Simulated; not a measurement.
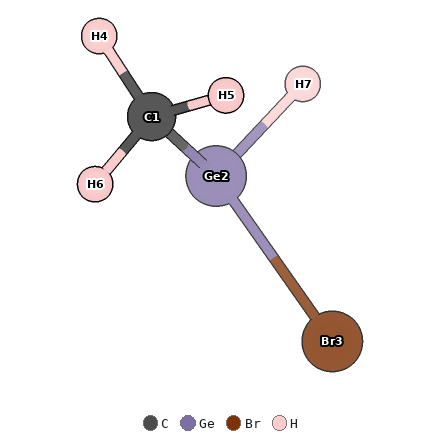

The system is CH₄BrGe, SMILES [CH3][GeH][Br], spin multiplicity 2; the picture shows the reference structure. The first coordinate is: umbrella angle at Ge2 (between each of its bonds and their common axis; 90 is planar); the second: change of the bonds Ge2–C1, Ge2–Br3, Ge2–H7, all alike. Nothing is relaxed (all other coordinates rigid). The scan uses an 11 × 11 grid. Points are written as (first, second). Energies: eV, counted from the relaxed molecule at the same level. Energies and slopes of some neighbouring points disagree (a jump in structure or state, or too coarse a mesh). The calculation used UKS PBE-D4/def2-SVP.

Its coordinates:

```yaml
atoms:
  - { symbol: C, position_ang: [-0.6744, 0.4936, -0.3687] }
  - { symbol: Ge, position_ang: [0.9961, -0.5588, -0.2174] }
  - { symbol: Br, position_ang: [0.5605, -2.3598, 1.2274] }
  - { symbol: H, position_ang: [-0.4934, 1.3783, -1.0106] }
  - { symbol: H, position_ang: [-0.9757, 0.8250, 0.6456] }
  - { symbol: H, position_ang: [-1.4788, -0.1258, -0.8074] }
  - { symbol: H, position_ang: [2.1269, 0.2795, 0.4854] }
```

Range: umbrella angle at Ge2 (between each of its bonds and their common axis; 90 is planar) from 57.0 to 123.0°; change of the bonds Ge2–C1, Ge2–Br3, Ge2–H7, all alike from −0.216 to 0.335 Å.

Question: What will the energy surface look like?

Answer: The lowest grid point is at (109.8°, 0.004 Å), 0.0043 eV from the relaxed molecule at the same level. Some other grid points that lie below all their computed neighbours, which need not make them true minima: (70.2°, 0.004 Å) (0.034 eV higher). The highest grid point, (57.0°, −0.216 Å), lies 2.31 eV above the lowest.

```
second ↓, first →  57.0  63.6  70.2  76.8  83.4  90.0  96.6  103.2  109.8  116.4  123.0
            0.335  1.51  1.35  1.35  1.51  1.82  2.20  1.82   1.51   1.34   1.34   1.49
            0.279  1.22  1.03  1.02  1.19  1.52  1.98  1.52   1.18   1.01   1.01   1.19
            0.224  0.96  0.74  0.72  0.89  1.24  1.62  1.24   0.89   0.71   0.72   0.93
            0.169  0.75  0.49  0.46  0.63  0.98  1.29  0.98   0.62   0.44   0.47   0.70
            0.114  0.59  0.30  0.25  0.41  0.74  1.00  0.74   0.40   0.22   0.26   0.53
            0.059  0.50  0.17  0.10  0.25  0.56  0.78  0.56   0.23   0.07   0.13   0.43
            0.004  0.52  0.14  0.04  0.17  0.46  0.64  0.45   0.15   0.00   0.08   0.44
           −0.051  0.67  0.23  0.10  0.21  0.47  0.62  0.46   0.19   0.06   0.16   0.57
           −0.106  0.98  0.48  0.31  0.40  0.62  0.75  0.61   0.37   0.26   0.40   0.86
           −0.161  1.51  0.94  0.72  0.78  0.97  1.08  0.95   0.74   0.66   0.84   1.37
           −0.216  2.31  1.65  1.39  1.41  1.56  1.65  1.53   1.35   1.31   1.54   2.14
```

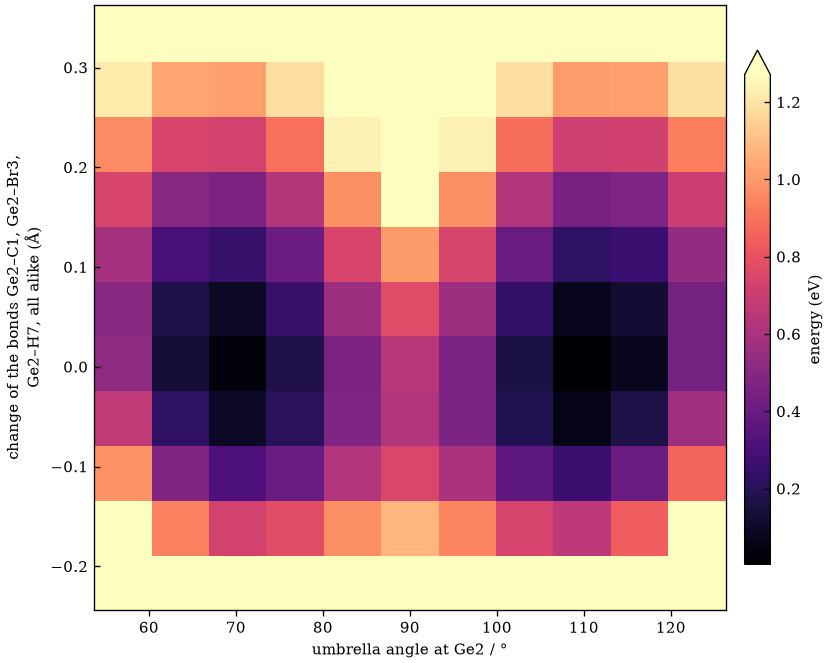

In the figure: one coloured cell a grid point, one colour for all values above the top of the scale.

Time for the 121 points that were run: 13 min on 1 thread of Arm Neoverse V2, with other jobs on the host.
